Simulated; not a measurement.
## Ni: single-point calculation

Ni (Pm-3m, 1 atom in the cell), computed with DFT, LDA, PAW with the program's default frozen-core files, scalar-relativistic, spin-polarised.

It belongs to a series of runs on one base structure; here: volume scaled by 1, PAW files, ecut 800. Figures and captions count atoms from 1; the log counts them from 0 in places.

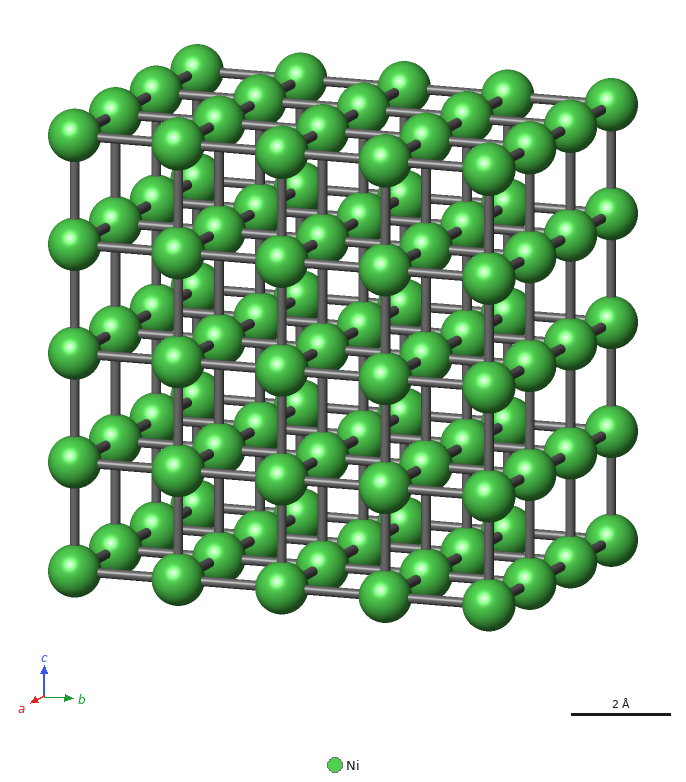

Figure 1. The input geometry (ball-and-stick view of the cell of the calculation, repeated 3 × 4 × 4, seen slightly off an axis). An atom can appear more than once, as a periodic image. Near neighbours in the periodic cell (some may lie outside the picture): Ni has 6 Ni at 2.26 Å.

Input file
```yaml
crystal:
  lattice:
    - [2.261090619, 0.0, 0.0]
    - [0.0, 2.261090619, 0.0]
    - [0.0, 0.0, 2.261090619]
  atoms:
    - { symbol: Ni, position: [0.0, 0.0, 0.0], spin: 1.0 }
magnetization:
  spin_polarized: true
kpoints:
  mp_grid: { grid: [19, 19, 19] }
scf:
  occupations: { method: fermi_dirac, width: 0.1 }
hamiltonian:
  xc: lda
  pseudopotentials: { kind: paw }
output:
  forces: true
  stress: true
  eigenvalues: true
  write_density: true
  write_potential: true
  elf: true
  volumetric_format: npy
basis:
  ecutwfc: 800
```

Run on 1 thread of Arm Neoverse V2, 112 GiB of memory available, shared host.

Launch command:
```bash
dft run input.yaml --threads 1 --pin off --max-ram 3072MiB --backend cpu --events-out ev --progress --plain --runs-dir out
```

Output
```
Engine: dft, aarch64-unknown-linux-gnu
Pseudopotentials: kind: paw
Pseudopotential: Ni, paw, valence charge 18, recommended cutoff 420 eV (normal), Ni.paw
Functional definition: SPW92
  exchange = slater_x
  correlation = pw_c
Crystal: 1 atoms, lattice volume = 11.560 Å³
Basis set: ecut = 800 eV, 619 PW (Γ)
Bands: 14, of which v1, the nominal top of the filled ones, is band 9 counted from 1 (8 counted from 0)
Symmetry: 48 space group operations
Space group: Pm-3m (ITA 221), of the structure as read, at distance tolerance 2.3e-5 Å
Magnetic group: BNS 221.92 (UNI 1594), of the structure as read, at distance tolerance 2.3e-5 Å
k-points: 220 of 6859
Non-local potential: Ni, projectors of the file, l = 0: 3, l = 1: 2, l = 2: 3, l = 3: 1
PAW form: soft (Blöchl's): semilocal exchange-correlation on the pseudo side does not see the compensation charge
PAW frozen core: Ni, regenerated for the run's functional, and the local potential with it (the file was generated under x = pbe(κ = 0.804, μ = 0.2195149727645171), c = pbe(β = 0.06672455060314922))
PAW one-centre angular grid: Ni, 590 points (default); XC on 64 Gauss nodes
Initial density: superposition of atomic densities (chi_scale 0.1, normalization cell)
Starting moments: Σ|m| = 1 μB on 1 of 1 site
Initial wavefunctions: pseudopotential atomic-orbital guess
Functional: x = slater, c = lda
SCF iter   1: F=—  HF=-5771.545594 eV  |F-HF|=—  |Δ(HF+E_count)|=         —  Δρ=6.17e-2 (↑6.17e-2 ↓4.16e-2)  dr2=6.24e-1  dr2_m=2.49e-2  M=0.818 μB ∫|m|=0.830 μB  β_m=0.30  ethr=3.10e-3  ⟨swp⟩=5.6  Hψ=32173  notcnv=0
Mixer restart at iter 1: flushing history
preconditioner: auto → none  [metal: Δε(μ)=0.007 eV  Ē_g=15.716 eV  σ=0.100 eV  W_gap=0.02  n_scr=6 (ndim 8)  ℏωp=34.5 eV  f_vac=0.000  D(μ)=1.98/eV (n_scr^D=32)  sad-step TF]
SCF iter   2: F=—  HF=-5771.475548 eV  |F-HF|=—  |Δ(HF+E_count)|=   7.00e-2  Δρ=3.14e-2 (↑1.44e-2 ↓3.14e-2)  dr2=3.76e-2  dr2_m=4.23e-2  M=0.737 μB ∫|m|=0.749 μB  β_m=0.28  ethr=3.10e-3  ⟨swp⟩=2.5  Hψ=12783  notcnv=0  defer=82
SCF iter   3: F=—  HF=-5771.822505 eV  |F-HF|=—  |Δ(HF+E_count)|=   3.47e-1  Δρ=3.42e-2 (↑1.41e-2 ↓3.42e-2)  dr2=4.26e-2  dr2_m=5.38e-2  M=0.688 μB ∫|m|=0.700 μB  β_m=0.20  ethr=2.09e-4  ⟨swp⟩=2.0  Hψ=10329  notcnv=0  defer=82
SCF iter   4: F=—  HF=-5772.181403 eV  |F-HF|=—  |Δ(HF+E_count)|=   3.59e-1  Δρ=3.09e-2 (↑1.61e-2 ↓3.09e-2)  dr2=2.45e-2  dr2_m=5.55e-2  M=0.628 μB ∫|m|=0.642 μB  β_m=0.14  ethr=2.09e-4  ⟨swp⟩=2.1  Hψ=10531  notcnv=0  defer=80
SCF iter   5: F=—  HF=-5772.254519 eV  |F-HF|=—  |Δ(HF+E_count)|=   7.31e-2  Δρ=1.80e-2 (↑1.80e-2 ↓9.49e-3)  dr2=7.59e-3  dr2_m=1.77e-2  M=0.616 μB ∫|m|=0.630 μB  β_m=0.32  ethr=1.36e-4  ⟨swp⟩=2.0  Hψ=9701  notcnv=0  defer=80
SCF iter   6: F=—  HF=-5772.640135 eV  |F-HF|=—  |Δ(HF+E_count)|=   3.86e-1  Δρ=9.38e-3 (↑9.38e-3 ↓6.43e-3)  dr2=1.61e-2  dr2_m=2.84e-4  M=0.446 μB ∫|m|=0.461 μB  β_m=0.72  ethr=4.22e-5  ⟨swp⟩=3.0  Hψ=14607  notcnv=0  defer=83
SCF iter   7: F=—  HF=-5772.632075 eV  |F-HF|=—  |Δ(HF+E_count)|=   8.06e-3  Δρ=3.66e-3 (↑3.58e-3 ↓3.66e-3)  dr2=3.57e-3  dr2_m=9.90e-6  M=0.400 μB ∫|m|=0.416 μB  β_m=0.86  ethr=4.22e-5  ⟨swp⟩=1.4  Hψ=9143  notcnv=0  defer=92
SCF iter   8: F=—  HF=-5772.635831 eV  |F-HF|=—  |Δ(HF+E_count)|=   3.76e-3  Δρ=2.52e-3 (↑5.08e-4 ↓2.52e-3)  dr2=3.71e-4  dr2_m=2.16e-4  M=0.407 μB ∫|m|=0.422 μB  β_m=0.93  ethr=1.98e-5  ⟨swp⟩=2.1  Hψ=9386  notcnv=0  defer=83
SCF iter   9: F=—  HF=-5772.636154 eV  |F-HF|=—  |Δ(HF+E_count)|=   3.23e-4  Δρ=2.52e-4 (↑6.26e-5 ↓2.52e-4)  dr2=4.37e-6  dr2_m=1.70e-6  M=0.416 μB ∫|m|=0.431 μB  β_m=0.96  ethr=2.06e-6  ⟨swp⟩=2.3  Hψ=8729  notcnv=0  defer=87
SCF iter  10: F=—  HF=-5772.636154 eV  |F-HF|=—  |Δ(HF+E_count)|=   7.67e-8  Δρ=9.96e-5 (↑9.96e-5 ↓8.58e-5)  dr2=1.51e-8  dr2_m=8.96e-7  M=0.417 μB ∫|m|=0.432 μB  β_m=0.98  ethr=2.43e-8  ⟨swp⟩=2.3  Hψ=9512  notcnv=0  defer=88
SCF iter  11: F=—  HF=-5772.636154 eV  |F-HF|=—  |Δ(HF+E_count)|=   1.02e-7  Δρ=4.64e-5 (↑1.24e-5 ↓4.64e-5)  dr2=2.33e-7  dr2_m=3.60e-8  M=0.417 μB ∫|m|=0.432 μB  β_m=0.90  ethr=8.38e-11  ⟨swp⟩=2.3  Hψ=10615  notcnv=0  defer=88
SCF iter  12: F=—  HF=-5772.636154 eV  |F-HF|=—  |Δ(HF+E_count)|=   2.86e-8  Δρ=1.32e-5 (↑4.93e-6 ↓1.32e-5)  dr2=5.98e-9  dr2_m=8.32e-9  M=0.417 μB ∫|m|=0.432 μB  β_m=0.95  ethr=8.38e-11  ⟨swp⟩=2.1  Hψ=10239  notcnv=0  defer=87
SCF iter  13: F=-5772.636154 eV  HF=-5772.636154 eV  |F-HF|=6.37e-12  |Δ(HF+E_count)|=  1.90e-10  Δρ=7.09e-7 (↑3.36e-7 ↓7.09e-7)  dr2=1.62e-11  dr2_m=2.77e-11  M=0.417 μB ∫|m|=0.432 μB  ethr=3.32e-11  ⟨swp⟩=6.4  Hψ=32117  notcnv=0
SCF 1 converged in 13 iterations: F = -5772.636154 eV  dr2 = 1.62e-11
  greatest PAW one-centre occupation: 1.002 electrons in one spin orbital (limit 2), on the Ni atom at site 0 (counted from 0), in its partial waves of l = 1
```

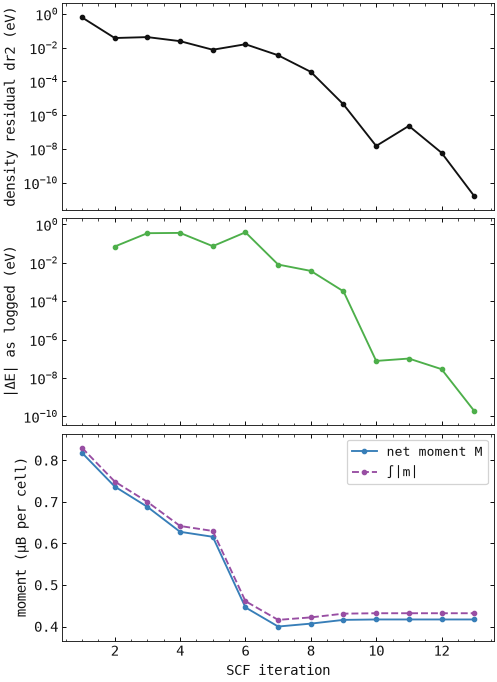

Figure 2. Convergence of the self-consistent field: density residual dr2, size of the energy change and magnetic moment against the SCF iteration. The residual falls unevenly and jumps up by a factor of two or more 2 times on the way down. The net moment goes from 0.8 to 0.4 μB per cell.

```
SCF converged after 13 iterations
Magnetization: 0.4173 μB (9.2087 up, 8.7913 down)
Absolute magnetization: 0.4323 μB (∫|ρ↑−ρ↓|, with the PAW one-centre terms)
Spin contamination: 0.0019 ħ² per cell (⟨S²⟩ above its minimum at these occupations)
Per-site moments (μB) at R_I (Å): [(0.42123745953311614, 0.9326998803375)]
Free energy (F): -5772.636154 eV
Harris-Foulkes:  -5772.636154 eV  (|F-HF|=6.37e-12)
Internal energy: -5772.573820 eV  (E = F + TS)
E sigma→0 (E₀):  -5772.604987 eV
Entropy (-TS):   -0.062334 eV (-62.334 meV/atom)
Fermi energy:    16.373092 eV
--- Per-component energies (eV) ---
  E_band       = -310.583896
  E_kinetic    = 284.857751
  E_local      = -3645.886896  (includes V_loc(G=0)·N_el)
  E_nonlocal   = 640.524811
  E_hartree    = 1523.670536
  E_xc         = -84.359360
  E_vxc        = -109.203021  (∫ρ·V_xc dr)
  E_paw        = -1564.605954  (= ΣΔE_a)
  E_vpaw       = -528.217386  (= ΣTr[D̂ρ^β])
  E_aug_tail   = 0.000082  (compensation charges beyond the density's cutoff)
  E_ewald      = -2927.208910
  E_core_change = 0.434120  (= ΣΔE_core)
  E_smearing   = -0.062334  (= −TS)
  E_closure    = 0.000000  (closes the sum)
  Σ components = -5772.636154   (vs F -5772.636154, Δ=0.00e0)
--- Forces (eV/Å), atoms counted from 1 ---
  atom   1  Ni     0.00000000    -0.00000000     0.00000000
  max |Σ_I F_I| component: 3.29e-32 eV/Å
--- Stress (GPa, compression-positive) ---
       -0.039476       0.000000       0.000000
        0.000000      -0.039476       0.000000
        0.000000       0.000000      -0.039476
  P = ⅓ Tr σ = -0.0395 GPa (-0.395 kbar)
--- Band table (eV; the first three rows and the last of 440) ---
  k-point 0 ↑: bands = ["-86.1902", "-46.8308", "-46.8308", "-46.8308", "7.7677", "12.3935", "12.3935", "16.1628", "16.1628", "16.1628", "36.7118", "36.7118", "36.7118", "40.6077"]
  k-point 1 ↑: bands = ["-86.1891", "-46.8397", "-46.8300", "-46.8300", "7.8553", "12.4062", "12.4355", "16.1271", "16.1271", "16.1657", "35.4806", "36.8304", "36.8304", "40.6234"]
  k-point 2 ↑: bands = ["-86.1860", "-46.8657", "-46.8279", "-46.8279", "8.1144", "12.4433", "12.5594", "16.0250", "16.0250", "16.1739", "33.2699", "37.1814", "37.1814", "40.6706"]
  k-point 219 ↓: bands = ["-85.5745", "-46.6018", "-46.6016", "-46.6016", "13.1486", "13.1805", "13.1805", "17.4101", "17.4101", "28.3417", "28.8807", "28.8807", "30.4934", "34.5566"]
```

File rho_z.tsv
```
# z_ang	rho[e/angstrom^3]	rho_spin[e/angstrom^3]
# format = dft-planar-average/11
# lattice	2.261090619	0.000000000	0.000000000
# lattice	0.000000000	2.261090619	0.000000000
# lattice	0.000000000	0.000000000	2.261090619
# sites	1
# site	28	0.000000000	0.000000000	0.000000000
0.000000	4.770916e0	1.198050e-1
0.094212	4.459854e0	1.131778e-1
0.188424	3.662879e0	9.475302e-2
0.282636	2.687682e0	6.964112e-2
0.376848	1.813627e0	4.525946e-2
0.471061	1.170547e0	2.674248e-2
0.565273	7.548666e-1	1.479537e-2
0.659485	5.065822e-1	7.626722e-3
0.753697	3.653155e-1	3.354107e-3
0.847909	2.888559e-1	8.184795e-4
0.942121	2.491728e-1	-6.382178e-4
1.036333	2.291249e-1	-1.402761e-3
1.130545	2.226534e-1	-1.644788e-3
1.224757	2.291249e-1	-1.402761e-3
1.318970	2.491728e-1	-6.382178e-4
1.413182	2.888559e-1	8.184795e-4
1.507394	3.653155e-1	3.354107e-3
1.601606	5.065822e-1	7.626722e-3
1.695818	7.548666e-1	1.479537e-2
1.790030	1.170547e0	2.674248e-2
1.884242	1.813627e0	4.525946e-2
1.978454	2.687682e0	6.964112e-2
2.072666	3.662879e0	9.475302e-2
2.166879	4.459854e0	1.131778e-1
```

File v_z.tsv
```
# z_ang	v_es[eV]	v_tot_up[eV]	v_tot_dn[eV]
# format = dft-planar-average/11
# xc	lda
# density_cutoff_ev	3200
# datasets	Ni=:simpson_from_first_knot:soft:shift=-2658411
# lattice	2.261090619	0.000000000	0.000000000
# lattice	0.000000000	2.261090619	0.000000000
# lattice	0.000000000	0.000000000	2.261090619
# sites	1
# site	28	0.000000000	0.000000000	0.000000000
0.000000	-5.452783e0	-2.050522e1	-2.044976e1
0.094212	-4.995420e0	-1.995494e1	-1.989683e1
0.188424	-3.660123e0	-1.834973e1	-1.828497e1
0.282636	-1.544614e0	-1.581017e1	-1.573810e1
0.376848	1.204385e0	-1.251322e1	-1.243722e1
0.471061	4.389413e0	-8.690684e0	-8.617441e0
0.565273	7.751442e0	-4.642736e0	-4.580277e0
0.659485	1.098618e1	-7.244791e-1	-6.798672e-1
0.753697	1.378063e1	2.696496e0	2.719176e0
0.847909	1.587954e1	5.317125e0	5.317856e0
0.942121	1.717340e1	6.994936e0	6.977584e0
1.036333	1.780090e1	7.853731e0	7.824794e0
1.130545	1.798998e1	8.119568e0	8.086689e0
1.224757	1.780090e1	7.853731e0	7.824794e0
1.318970	1.717340e1	6.994936e0	6.977584e0
1.413182	1.587954e1	5.317125e0	5.317856e0
1.507394	1.378063e1	2.696496e0	2.719176e0
1.601606	1.098618e1	-7.244791e-1	-6.798672e-1
1.695818	7.751442e0	-4.642736e0	-4.580277e0
1.790030	4.389413e0	-8.690684e0	-8.617441e0
1.884242	1.204385e0	-1.251322e1	-1.243722e1
1.978454	-1.544614e0	-1.581017e1	-1.573810e1
2.072666	-3.660123e0	-1.834973e1	-1.828497e1
2.166879	-4.995420e0	-1.995494e1	-1.989683e1
```

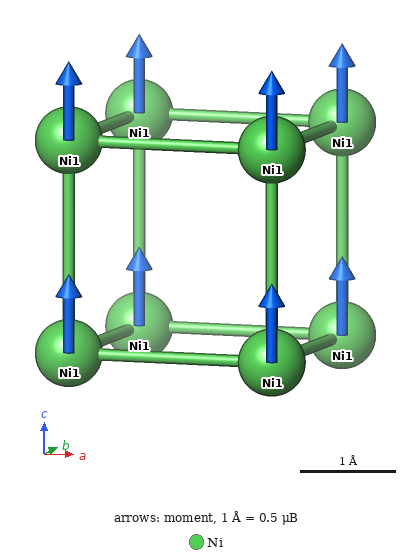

Figure 3. Magnetic moments of the sites as blue arrows (ball-and-stick view of the cell of the calculation, seen slightly off an axis; atoms are numbered from 1 in the order of the input); small moments hardly show. The run is collinear, so the axis drawn is arbitrary. Site moments: Ni1 (0.42 μB). They are counted near the atoms and needn't add up to the moment of the cell.

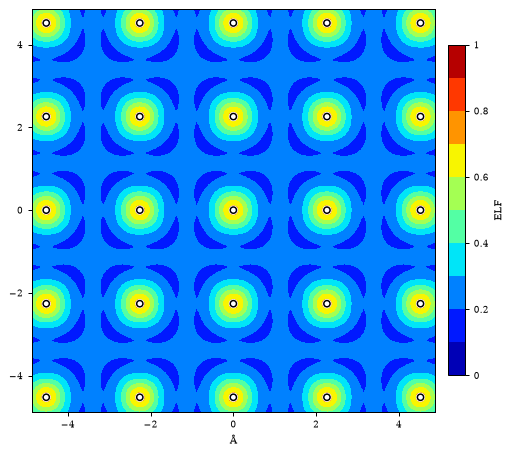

Figure 4. ELF on the (001) plane of the conventional cell. Circles mark the nuclei in the plane (Ni). Atoms in the plane: Ni. Ni–Ni (2.26 Å): the ELF is about 0.20 at the midpoint (no localised pair between them). The strong features right at Ni lie inside the PAW spheres (semicore, d or f shells) and say nothing about bonding. Core electrons are frozen (PAW), so the fields are smoothed inside the atomic spheres.

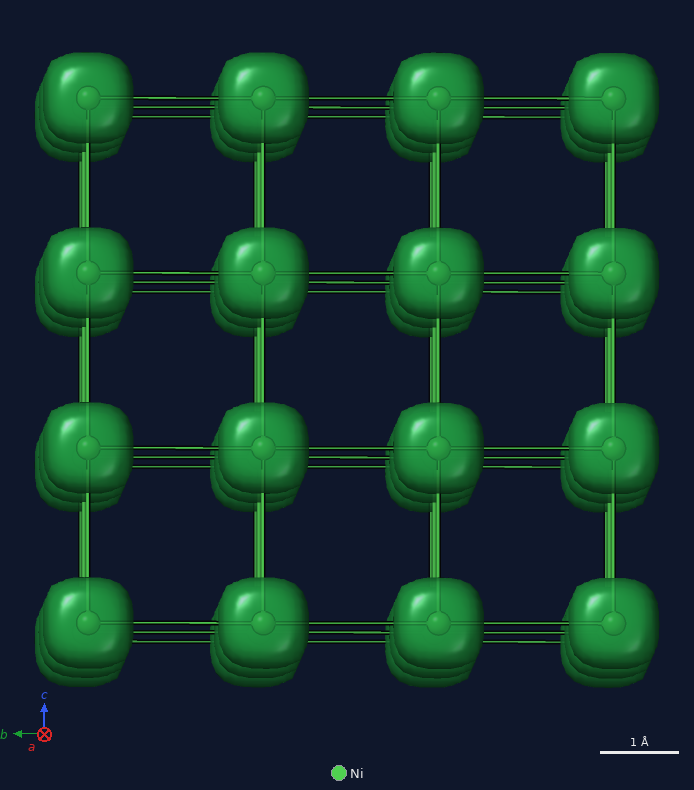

Figure 5. Isosurface of the magnetisation density (up minus down) at +0.08 e/Å³ (green), seen at an oblique angle. Sticks mark near contacts. The outline is the cell set on symmetry axes. The cell of the calculation (1 atoms) carries 0.4 μB net.

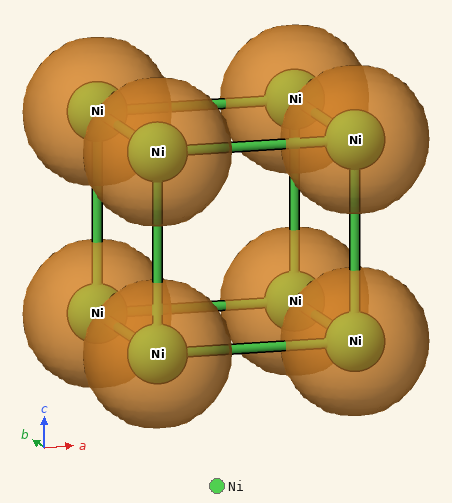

Figure 6. Isosurface of the valence charge density (pseudo) at 1 e/Å³ (orange), seen slightly off an axis. Sticks mark near contacts. The outline is the cell set on symmetry axes. At this value the density breaks into separate islands; it holds about 85 % of the electrons treated as valence (semicore included). It is pinched off along the Ni–Ni (2.26 Å) contacts. On the grid the lowest density along these lines, outside the cores, is 0.44 e/Å³ (Ni–Ni, 2.26 Å).

Key numbers

```csv
quantity,value
outcome,converged
space group (tolerance 0.01 Å),Pm-3m (221)
electrons treated,18
free energy,−5772.6362 eV
Fermi energy,16.373 eV
net moment of the cell,0.42 μB
integrated absolute moment,0.43 μB
pressure,−0.04 GPa
largest force (length of the vector),under 0.001 eV/Å
wall time,16 s
peak memory,0.42 GiB
```
